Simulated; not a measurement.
# C5H12S (3-Methyl-1-butanethiol) at MP2/6-31G(d) (spherical functions)

What is the vertical singlet–triplet gap of C5H12S (3-Methyl-1-butanethiol) at MP2/6-31G* (spherical functions)? 

Program for the calculation: unnamed code.

31 further runs of the same task are left out: 31 set aside as unsound or not needed. Runs told in other sessions of the task aren't counted.

## Step 1: The system as given

C5H12S has 18 atoms, charge 0, and is taken as a singlet. SMILES: `CC(C)CCS`. Geometry: relaxed at PBE0-D4/def2-TZVP. This is one conformer, not always the lowest.

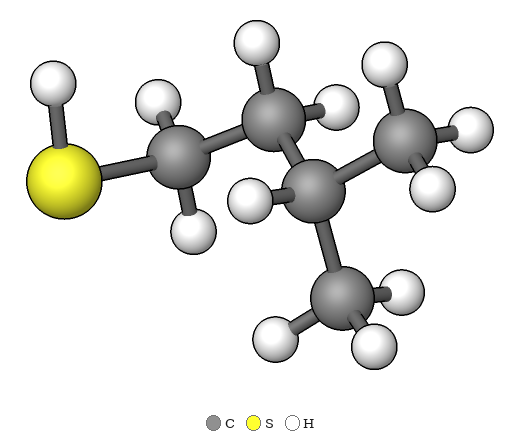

The structure, seen from a chosen angle (carbon grey, sulfur yellow, hydrogen white).

## Step 2: The energy at MP2/6-31G(d) (spherical functions)

File input.yaml:

```yaml
crystal:
  periodic: [false, false, false]
  atoms:
    - {symbol: C, position_ang: [0.561390, -0.683430, 1.839870]}
    - {symbol: C, position_ang: [-0.177310, -0.098980, 0.645160]}
    - {symbol: C, position_ang: [-1.360740, -0.974080, 0.260000]}
    - {symbol: C, position_ang: [0.790510, 0.102070, -0.516320]}
    - {symbol: C, position_ang: [0.211800, 0.740710, -1.767020]}
    - {symbol: S, position_ang: [-0.522930, 2.381780, -1.526760]}
    - {symbol: H, position_ang: [-0.102530, -0.789750, 2.701290]}
    - {symbol: H, position_ang: [0.961460, -1.675480, 1.605660]}
    - {symbol: H, position_ang: [1.400210, -0.049490, 2.139550]}
    - {symbol: H, position_ang: [-0.563890, 0.886970, 0.927390]}
    - {symbol: H, position_ang: [-2.012760, -1.144440, 1.120120]}
    - {symbol: H, position_ang: [-1.971030, -0.519080, -0.523210]}
    - {symbol: H, position_ang: [-1.023260, -1.952410, -0.098940]}
    - {symbol: H, position_ang: [1.208140, -0.873100, -0.802800]}
    - {symbol: H, position_ang: [1.638410, 0.705870, -0.172380]}
    - {symbol: H, position_ang: [0.970930, 0.807300, -2.548080]}
    - {symbol: H, position_ang: [-0.604750, 0.140230, -2.174440]}
    - {symbol: H, position_ang: [0.596370, 2.995330, -1.109050]}
basis:
  gaussian:
    orbitals: 6-31G_st_-spherical.json
accuracy: high
total_charge: 0
correlation:
  method: mp2
  frozen_orbitals: {C: 1, H: 0, S: 5}
```

The basis set 6-31G* is read from a file made from the Basis Set Exchange's data (not shown).

Launch:

```
$ dft run input.yaml --threads 1 --pin off --max-ram 3480MiB --events-out events.jsonl --progress --plain --runs-dir runs
```

Output:

```text
Warning: RAYON_NUM_THREADS=1 ignored (pool sized by the plan → 1); use --threads N
Functional definition: HF
  name "HF"
  exchange = exact_x
  correlation = 0
2893 factors; integrals over basis functions are off by at most 4.0e-9 eV
mean field evaluation 1: about -16155.9720 eV, gradient 3.1e1 eV
mean field evaluation 2: about -16155.9717 eV, gradient 3.1e1 eV
mean field evaluation 4: about -16159.0186 eV, gradient 3.5e0 eV
mean field evaluation 8: about -16159.0577 eV, gradient 9.0e-5 eV
mean field -16159.05766894 eV, -593.8344163308 hartree, gradient 1.8e-8 eV, S^2 0.000000; 0 other end points of the search recorded, 0 dependent functions left out
10 core orbitals not correlated: weight in the atoms' cores, before any rotation towards them, 1.000 or more for the frozen orbitals, at most 0.000 for the correlated occupied ones
reference -16159.05766894 eV, -593.8344163308 hartree; 19, 19 occupied and 83, 83 virtual orbitals, 2893 factors
second order -21.10240393 eV of doubles, -0.00000000 eV of singles
Total energy: -16180.16007287 eV, -594.6099153715 hartree
```

Wall time 9.3 s (1 thread of Arm Neoverse V1, shared host); peak memory 0.44 GiB.

## Step 3: The triplet

Edit input.yaml of step 2 so:

```diff
@@ -22,8 +22,5 @@
 basis:
-  gaussian:
-    orbitals: 6-31G_st_-spherical.json
+  gaussian: {orbitals: 6-31G_st_-spherical.json}
+magnetization: {spin_polarized: true, initial_magnetization: 2}
+correlation: {method: mp2, frozen_orbitals: {C: 1, H: 0, S: 5}}
 accuracy: high
-total_charge: 0
-correlation:
-  method: mp2
-  frozen_orbitals: {C: 1, H: 0, S: 5}
```

The basis set 6-31G* is read from a file made from the Basis Set Exchange's data (not shown).

Launch:

```
$ dft run input.yaml --threads 1 --pin off --max-ram 3480MiB --events-out events.jsonl --progress --plain --runs-dir runs
```

Output:

```text
Warning: RAYON_NUM_THREADS=1 ignored (pool sized by the plan → 1); use --threads N
[... 4 set-up lines as earlier in the session ...]
2892 factors; integrals over basis functions are off by at most 4.0e-9 eV
mean field evaluation 1: about -16149.5122 eV, gradient 2.3e1 eV
mean field evaluation 2: about -16149.5176 eV, gradient 2.3e1 eV
mean field evaluation 4: about -16153.5054 eV, gradient 3.4e0 eV
mean field evaluation 8: about -16153.6989 eV, gradient 3.8e-1 eV
mean field evaluation 16: about -16153.7391 eV, gradient 4.8e-5 eV
mean field evaluation 32: about -16153.7356 eV, gradient 4.4e-1 eV
mean field -16153.73908525 eV, -593.6389619853 hartree, gradient 3.0e-8 eV, S^2 2.017873; 4 other end points of the search recorded, 0 dependent functions left out
10 core orbitals not correlated: weight in the atoms' cores, before any rotation towards them, 1.000 or more for the frozen orbitals, at most 0.000 for the correlated occupied ones
reference -16153.73908525 eV, -593.6389619853 hartree; 20, 18 occupied and 82, 84 virtual orbitals, 2892 factors
second order -20.68199501 eV of doubles, -0.00000000 eV of singles
Total energy: -16174.42108026 eV, -594.3990112831 hartree
```

It took 19 s on 1 thread of Arm Neoverse V1, shared host; peak memory 0.57 GiB.

## Step 4: Outcome

Level: MP2/6-31G* (spherical functions), 10 core orbitals frozen.

| quantity | value |
| --- | --- |
| singlet: total energy | -594.60992 Eh |
| singlet: correlation energy (10 core orbitals frozen) | -775.5 mEh |
| triplet: total energy | -594.39901 Eh |
| triplet: correlation energy (10 core orbitals frozen) | -760.0 mEh |
| triplet: ⟨S²⟩ of the reference determinant | 2.018 |
| vertical energy of the triplet above the singlet | 5.739 eV |

At this shape the triplet lies 5.74 eV (132 kcal/mol) above the singlet.
